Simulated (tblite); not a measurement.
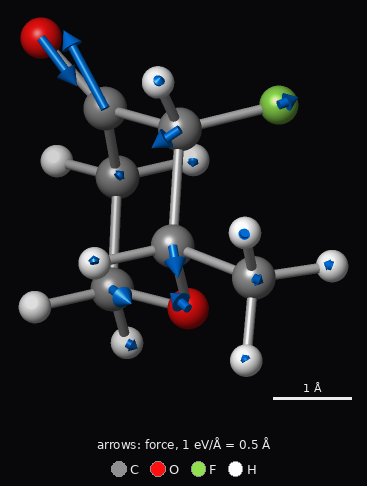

Starting geometry of C6H9FO2 with the computed forces as blue arrows. A ball-and-stick model, seen from a free direction.

Method: tblite 0.8.0, GFN2-xTB geometry optimisation, gas phase. 

### What follows when this structure is relaxed?

It isn't relaxed: the largest force vector, on a C atom, is 2.33 eV/Å. The final displacements have little in common with the starting forces (cosine between the two patterns 0.19). The largest move after the best rigid fit is that of an O atom, 0.35 Å. By element the largest moves are O 0.35 Å, F 0.19 Å, H 0.17 Å, C 0.06 Å. Near-neighbour distances that change, for instance: C–O 1.436 → 1.400 Å, C–C 1.521 → 1.546 Å, C–O 1.226 → 1.203 Å, C–F 1.357 → 1.377 Å. Bond angles that change, for instance: C–C–C 115.7° → 110.9°, C–C–O 122.1° → 125.7°, C–C–C 107.9° → 105.1°. The energy falls by 3.42 kcal/mol in 43 geometry steps.

Cost: the GFN2-xTB geometry optimisation behind this (18 atoms in its input) needed 0.44 s of wall time on one thread of Arm Neoverse N1, with a peak memory of 0.18 GiB. The host was shared, so the time is rough.
